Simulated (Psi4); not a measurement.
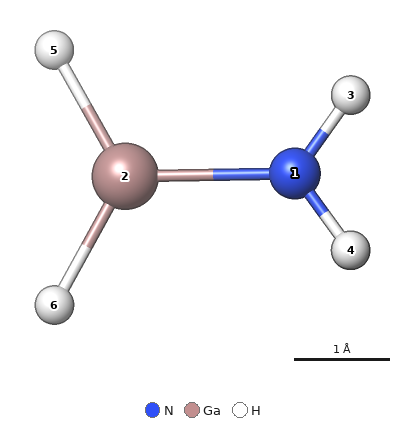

Fig. 1: The structure (ball-and-stick view, seen on its broad side; atoms are numbered from 1 in the order of the input). Sticks mark near contacts.

Single-point calculation of GaNH$_{4}$

- system: GaNH$_{4}$, SMILES [NH2][GaH2]
- method: A-CCSD(T)/6-31G, RHF (Psi4 1.11)

The geometry comes from this level: GFN2-xTB.

Input file (calc.inp):
```
memory 1600 MB

molecule m {
  N
  Ga 1 1.801563
  H 1 1.01339 2 125.86379
  H 1 1.014063 3 108.45349 2 -179.83083
  H 2 1.547438 1 119.13432 3 0.33675
  H 2 1.547377 5 121.77938 1 179.94573
}

set basis 6-31G
set reference rhf
set freeze_core true
set qc_module ccenergy
set num_frozen_uocc 4

E = energy("a-ccsd(t)")
```

Machine: 1 thread of Intel Xeon (Granite Rapids), 64 GiB of memory available, shared host.

Launched with:
```bash
psi4 calc.inp calc.out -n 1
```

What the program printed:
```
Psi4 1.11 release

   => Loading Basis Set <=

    Name: 6-31G
    Role: ORBITAL
    Keyword: BASIS

         ---------------------------------------------------------
                                   SCF
                              RHF Reference
                        1 Threads,   1525 MiB Core
         ---------------------------------------------------------

  ==> Geometry <==

    Molecular point group: c1
    Full point group: C1

    Geometry (in Angstrom), charge = 0, multiplicity = 1:

       Center              X                  Y                   Z               Mass
    ------------   -----------------  -----------------  -----------------  -----------------
         N           -0.000047394707     0.000034610637    -1.473413881203    14.003074004430
         GA          -0.000047394707     0.000034610637     0.328149118797    68.925573500000
         H           -0.000047394707     0.821298084512    -2.067118857246     1.007825032230
         H            0.002792743053    -0.823645219864    -2.064909644848     1.007825032230
         H           -0.007991574578     1.351668574277     1.081532740989     1.007825032230
         H            0.009146088595    -1.352169367137     1.080369473803     1.007825032230

  Running in c1 symmetry.

  Rotational constants: A =      3.33971  B =      0.34558  C =      0.31317 [cm^-1]
  Rotational constants: A = 100121.88123  B =  10360.19447  C =   9388.70066 [MHz]
  Nuclear repulsion =  108.900089645734795

  Charge       = 0
  Multiplicity = 1
  Electrons    = 42
  Nalpha       = 21
  Nbeta        = 21

  ==> Algorithm <==

  SCF Algorithm Type is PK.
  DIIS enabled.
  MOM disabled.
  Fractional occupation disabled.
  Guess Type is SAD.
  Energy threshold   = 1.00e-08
  Density threshold  = 1.00e-08
  Integral threshold = 1.00e-12

  ==> Primary Basis <==

  Basis Set: 6-31G
    Blend: 6-31G
    Number of shells: 24
    Number of basis functions: 46
    Number of Cartesian functions: 46
    Spherical Harmonics?: false
    Max angular momentum: 2

  ==> Integral Setup <==

  Using in-core PK algorithm.
   Calculation information:
      Number of atoms:                   6
      Number of AO shells:              24
      Number of primitives:             72
      Number of atomic orbitals:        46
      Number of basis functions:        46

      Integral cutoff                 1.00e-12
      Number of threads:                 1

  Performing in-core PK
  Using 1169642 doubles for integral storage.
  We computed 44061 shell quartets total.
  Whereas there are 45150 unique shell quartets.

  ==> DiskJK: Disk-Based J/K Matrices <==

    J tasked:                  Yes
    K tasked:                  Yes
    wK tasked:                  No
    Memory [MiB]:             1144
    Schwarz Cutoff:          1E-12

  Minimum eigenvalue in the overlap matrix is 7.9172914022E-04.
  Reciprocal condition number of the overlap matrix is 1.6948552259E-04.
    Using symmetric orthogonalization.

  ==> Pre-Iterations <==

  SCF Guess: Superposition of Atomic Densities via on-the-fly atomic UHF (no occupation information).

   -------------------------
    Irrep   Nso     Nmo
   -------------------------
     A         46      46
   -------------------------
    Total      46      46
   -------------------------

  ==> Iterations <==

                        Total Energy        Delta E     RMS |[F,P]|

   @RHF iter SAD: -1975.25754873667461   -1.97526e+03   0.00000e+00
   @RHF iter   1: -1978.12916212842742   -2.87161e+00   5.84134e-02 DIIS/ADIIS
   @RHF iter   2: -1978.68521830668283   -5.56056e-01   5.40923e-02 DIIS/ADIIS
   @RHF iter   3: -1979.66522742264465   -9.80009e-01   5.96636e-03 DIIS/ADIIS
   @RHF iter   4: -1979.68028032961342   -1.50529e-02   3.39970e-04 DIIS/ADIIS
   @RHF iter   5: -1979.68051624906070   -2.35919e-04   8.15000e-05 DIIS
   @RHF iter   6: -1979.68053391197373   -1.76629e-05   4.76725e-05 DIIS
   @RHF iter   7: -1979.68053797098923   -4.05902e-06   1.07882e-05 DIIS
   @RHF iter   8: -1979.68053854018785   -5.69199e-07   2.16164e-06 DIIS
   @RHF iter   9: -1979.68053855832432   -1.81365e-08   2.97182e-07 DIIS
   @RHF iter  10: -1979.68053855852213   -1.97815e-10   5.65377e-08 DIIS
   @RHF iter  11: -1979.68053855853100   -8.86757e-12   6.03802e-09 DIIS
  Energy and wave function converged.

  ==> Post-Iterations <==

    Orbital Energies [Eh]
    ---------------------

    Doubly Occupied:

       1A   -378.788912     2A    -48.161726     3A    -42.494198
       4A    -42.491621     5A    -42.491405     6A    -15.530708
       7A     -6.381521     8A     -4.477528     9A     -4.473346
      10A     -4.472917    11A     -1.180929    12A     -1.167618
      13A     -1.166602    14A     -1.166439    15A     -1.163523
      16A     -1.084170    17A     -0.626404    18A     -0.616510
      19A     -0.481996    20A     -0.419827    21A     -0.391736

    Virtual:

      22A      0.068636    23A      0.118394    24A      0.151528
      25A      0.161833    26A      0.245631    27A      0.271864
      28A      0.308246    29A      0.308820    30A      0.386918
      31A      0.441207    32A      1.008436    33A      1.115012
      34A      1.141527    35A      1.192323    36A      1.198820
      37A      1.257801    38A      1.309650    39A      1.463015
      40A      1.809376    41A      2.865638    42A      2.898540
      43A      2.930020    44A      2.989868    45A      3.085701
      46A     68.634177

    Final Occupation by Irrep:
              A
    DOCC [    21 ]
    NA   [    21 ]
    NB   [    21 ]

  @RHF Final Energy: -1979.68053855853100

   => Energetics <=

    Nuclear Repulsion Energy =            108.9000896457347949
    One-Electron Energy =               -2978.7019817724976747
    Two-Electron Energy =                 890.1213535682319389
    Total Energy =                      -1979.6805385585312251

Computation Completed

Properties will be evaluated at   0.000000,   0.000000,   0.000000 [a0]

Properties computed using the SCF density matrix

 Multipole Moments:

 ------------------------------------------------------------------------------------
     Multipole            Electronic (a.u.)      Nuclear  (a.u.)        Total (a.u.)
 ------------------------------------------------------------------------------------

 L = 1.  Multiply by 2.5417464519 to convert [e a0] to [Debye]
 Dipole X            :         -0.0025476            0.0039663            0.0014187
 Dipole Y            :          0.0022745           -0.0028964           -0.0006220
 Dipole Z            :          3.6116063           -3.9899692           -0.3783629
 Magnitude           :                                                    0.3783661

 ------------------------------------------------------------------------------------

	total time  =          1 seconds =       0.02 minutes
 MINTS: Wrapper to libmints.

   Calculation information:
      Number of threads:                 1
      Number of atoms:                   6
      Number of AO shells:              24
      Number of SO shells:              24
      Number of primitives:             72
      Number of atomic orbitals:        46
      Number of basis functions:        46

      Number of irreps:                  1
      Integral cutoff                 1.00e-12
      Number of functions per irrep: [  46 ]

 OEINTS: Overlap, kinetic, potential, dipole, and quadrupole integrals
         stored in file 35.

      Computing two-electron integrals...done
      Computed 338496 non-zero two-electron integrals.
        Stored in file 33.

	Wfn Parameters:
	--------------------
	Wavefunction         = CCSD_AT
	Number of irreps     = 1
	Number of MOs        = 46
	Number of active MOs = 32
	AO-Basis             = NONE
	Semicanonical        = false
	Reference            = RHF
	Print Level          = 1

	IRREP	# MOs	# FZDC	# DOCC	# SOCC	# VIRT	# FZVR
	-----	-----	------	------	------	------	------
	 A	   46	    10	    11	    0	    21	    4
	Transforming integrals...
	IWL integrals will be deleted.
	(OO|OO)...
	Presorting SO-basis two-electron integrals.
	Sorting File: SO Ints (nn|nn) nbuckets = 1
	Constructing frozen core operators
	Starting first half-transformation.
	Sorting half-transformed integrals.
	First half integral transformation complete.
	Starting second half-transformation.
	Two-electron integral transformation complete.
	(OO|OV)...
	Starting second half-transformation.
	Two-electron integral transformation complete.
	(OO|VV)...
	Starting second half-transformation.
	Two-electron integral transformation complete.
	(OV|OO)...
	Starting first half-transformation.
	Sorting half-transformed integrals.
	First half integral transformation complete.
	Starting second half-transformation.
	Two-electron integral transformation complete.
	(OV|OV)...
	Starting second half-transformation.
	Two-electron integral transformation complete.
	(OV|VV)...
	Starting second half-transformation.
	Two-electron integral transformation complete.
	(VV|OO)...
	Starting first half-transformation.
	Sorting half-transformed integrals.
	First half integral transformation complete.
	Starting second half-transformation.
	Two-electron integral transformation complete.
	(VV|OV)...
	Starting second half-transformation.
	Two-electron integral transformation complete.
	(VV|VV)...
	Starting second half-transformation.
	Two-electron integral transformation complete.
	Frozen core energy     =  -1956.69965837636414

	Size of irrep 0 of <ab|cd> integrals:      0.194 (MW) /      1.556 (MB)
	Total:                                     0.194 (MW) /      1.556 (MB)

	Size of irrep 0 of <ia|bc> integrals:      0.102 (MW) /      0.815 (MB)
	Total:                                     0.102 (MW) /      0.815 (MB)

	Size of irrep 0 of tijab amplitudes:       0.053 (MW) /      0.427 (MB)
	Total:                                     0.053 (MW) /      0.427 (MB)

	Nuclear Rep. energy          =    108.90008964573479
	SCF energy                   =  -1979.68053855853100
	One-electron energy          =   -244.83043198482878
	Two-electron energy          =    112.94946215692433
	Reference energy             =  -1979.68053855853373

	total time  =          1 seconds =       0.02 minutes
            **************************
            *                        *
            *        CCENERGY        *
            *                        *
            **************************

    Nuclear Rep. energy (wfn)     =  108.900089645734795
    SCF energy          (wfn)     = -1979.680538558530998
    Reference energy    (file100) = -1979.680538558533726

    Input parameters:
    -----------------
    Wave function   =     CCSD_AT
    Reference wfn   =     RHF
    Brueckner       =     No
    Memory (Mbytes) =     1600.0
    Maxiter         =     50
    R_Convergence   =     1.0e-07
    E_Convergence   =     1.0e-06
    Restart         =     Yes
    DIIS            =     Yes
    AO Basis        =     NONE
    ABCD            =     NEW
    Cache Level     =     2
    Cache Type      =     LOW
    Print Level     =     1
    Num. of threads =     1
    # Amps to Print =     10
    Print MP2 Amps? =     No
    Analyze T2 Amps =     No
    Print Pair Ener =     No
    Local CC        =     No
    SCS-MP2         =     False
    SCSN-MP2        =     False
    SCS-CCSD        =     False

MP2 correlation energy -0.1926507698154783
                Solving CC Amplitude Equations
                ------------------------------
  Iter             Energy              RMS        T1Diag      D1Diag    New D1Diag    D2Diag
  ----     ---------------------    ---------   ----------  ----------  ----------   --------
     0        -0.192650769815478    0.000e+00    0.000000    0.000000    0.000000    0.104579
     1        -0.204279920140514    6.206e-02    0.009080    0.034347    0.034347    0.112600
     2        -0.213225997483566    2.431e-02    0.011236    0.042318    0.042318    0.124370
     3        -0.215851478969871    1.193e-02    0.013964    0.054603    0.054603    0.129598
     4        -0.215793809820557    3.879e-03    0.014914    0.059501    0.059501    0.130017
     5        -0.215819967224433    1.478e-03    0.015316    0.061823    0.061823    0.129905
     6        -0.215816052263848    4.171e-04    0.015413    0.062420    0.062420    0.129804
     7        -0.215809773670139    1.004e-04    0.015421    0.062489    0.062489    0.129783
     8        -0.215809546825235    3.062e-05    0.015424    0.062513    0.062513    0.129784
     9        -0.215809465725702    7.383e-06    0.015425    0.062516    0.062516    0.129784
    10        -0.215809322382921    2.363e-06    0.015425    0.062516    0.062516    0.129784
    11        -0.215809380427453    6.796e-07    0.015425    0.062516    0.062516    0.129783
    12        -0.215809388373989    1.928e-07    0.015425    0.062517    0.062517    0.129783
    13        -0.215809396712217    6.345e-08    0.015425    0.062517    0.062517    0.129783

    Iterations converged.

    Largest TIA Amplitudes:
             10   0        -0.0600797869
             10   5        -0.0158596747
              7   4        -0.0140629172
              7   1        -0.0101869495
              5   1        -0.0088159486
              8   4         0.0079694335
              9   3         0.0079119675
              9   6        -0.0076489993
              7   9        -0.0071955554
              6  12         0.0067340972

    Largest TIjAb Amplitudes:
      9   9   4   4        -0.0583466279
     10  10  10  10        -0.0482382439
     10  10   0   0        -0.0454896105
      8   8   4   4        -0.0331172597
     10  10   0  10        -0.0314084359
     10  10  10   0        -0.0314084359
      6   6   6   6        -0.0308779200
      3   3  19  19        -0.0285149473
      1   1  20  20        -0.0277850203
      9   9   8   8        -0.0258723196

    SCF energy       (wfn)                    = -1979.680538558530998
    Reference energy (file100)                = -1979.680538558533726

    Opposite-spin MP2 correlation energy      =   -0.150149693201703
    Same-spin MP2 correlation energy          =   -0.042501076613775
    Singles MP2 correlation energy            =   -0.000000000000000
    MP2 correlation energy                    =   -0.192650769815478
      * MP2 total energy                      = -1979.873189328349099

    Opposite-spin CCSD correlation energy     =   -0.177968188744224
    Same-spin CCSD correlation energy         =   -0.037841207967991
    Singles CCSD correlation energy           =    0.000000000000000
    CCSD correlation energy                   =   -0.215809396712217
      * CCSD total energy                     = -1979.896347955246029

			**************************
			*                        *
			*         CCHBAR         *
			*                        *
			**************************

			**************************
			*        CCLAMBDA        *
			**************************

	Nuclear Rep. energy (wfn)     =  108.900089645734795
	Reference           (wfn)     =                    0
	SCF energy          (wfn)     = -1979.680538558530998
	Reference energy    (CC_INFO) = -1979.680538558533726

	Input parameters:
	-----------------
	Maxiter           =     50
	Convergence       = 1.0e-07
	Restart           =     No
	Cache Level       =     2
	Model III         =     No
	DIIS              =     Yes
	AO Basis          =     No
	ABCD              =     NEW
	Local CC          =     No
	Parameters for left-handed eigenvectors:
	    Irr   Root  Ground-State?    EOM energy        R0
	  1   0     0        Yes       0.0000000000   1.0000000000
	Labels for eigenvector 1:
	LIA 0 -1, Lia 0 -1, LIJAB 0 -1, Lijab 0 -1, LIjAb 0 -1, 2LIjAb - LIjbA 0 -1
	Deleting old CC_LAMBDA data.
	Symmetry of left-hand state: A
	Symmetry of left-hand eigenvector: A

	          Solving Lambda Equations
	          ------------------------
	Iter     PseudoEnergy or Norm         RMS
	----     ---------------------     --------
	   0        -0.215963797722574    0.000e+00
	   1        -0.214290654291006    1.831e-02
	   2        -0.213326511587715    4.620e-03
	   3        -0.213027022633342    3.054e-03
	   4        -0.212972047646290    1.084e-03
	   5        -0.212986867890704    3.688e-04
	   6        -0.212986111038882    9.177e-05
	   7        -0.212985310089624    2.432e-05
	   8        -0.212985450633800    7.926e-06
	   9        -0.212985487266470    1.849e-06
	  10        -0.212985480156317    5.538e-07
	  11        -0.212985474554893    1.543e-07
	  12        -0.212985470864864    4.508e-08

	Largest LIA Amplitudes:
	         10   0        -0.0444274222
	         10   5        -0.0121185100
	          7   4        -0.0108706326
	          8   4         0.0093596972
	          7   1        -0.0085530300
	          9   3         0.0084109168
	          9   6        -0.0080979126
	          6  12         0.0073315521
	         10  10         0.0067435967
	          5   1        -0.0062133888

	Largest LIjAb Amplitudes:
	  9   9   4   4        -0.0567550053
	 10  10  10  10        -0.0476116965
	 10  10   0   0        -0.0416436925
	  8   8   4   4        -0.0320043598
	 10  10   0  10        -0.0308403267
	 10  10  10   0        -0.0308403267
	  6   6   6   6        -0.0303509212
	  3   3  19  19        -0.0284105961
	  1   1  20  20        -0.0276867898
	  9   9   8   8        -0.0253405727

	Iterations converged.

	Overlap <L|e^T> =        0.89707911246
            **************************
            *                        *
            *        CCTRIPLES       *
            *                        *
            **************************

    Wave function   =    CCSD_AT
    Reference wfn   =      RHF

    Nuclear Rep. energy (wfn)                =  108.900089645734795
    SCF energy          (wfn)                = -1979.680538558530998
    Reference energy    (file100)            = -1979.680538558533726
    CCSD energy         (file100)            =   -0.215809396712217
    Total CCSD energy   (file100)            = -1979.896347955246029

    Number of ijk index combinations:              286
    (aT) energy                                =   -0.004070857256106
      * CCSD(aT) total energy                  = -1979.900418812502039

    Psi4 run time: 0:00:02.71
```

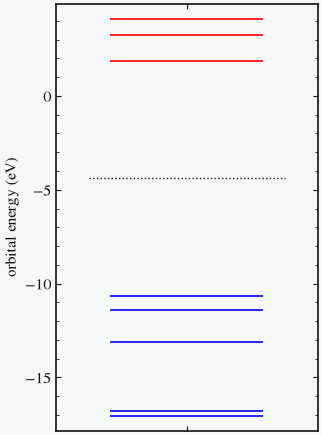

Fig. 2: Orbital energies near the frontier (SCF reference); the dotted line parts filled from empty levels, and levels within 0.02 eV of each other stand side by side. Highest filled −10.66 eV, lowest empty 1.87 eV, 12.53 eV apart.

Summary:

- outcome: converged
- total energy: −1979.900419 hartree
- SCF energy: −1979.680539 hartree
- MP2 energy: −1979.873189 hartree
- CCSD energy: −1979.896348 hartree
- correlation energy: −0.219880 hartree
- basis functions: 46
- T1 diagnostic: 0.015
- HOMO of the SCF reference: −10.66 eV
- LUMO of the SCF reference: 1.87 eV
- wall time: 3.6 s
- peak memory: 0.21 GiB

Settings chosen away from the usual ones: qc_module set to ccenergy; num_frozen_uocc set to 4.
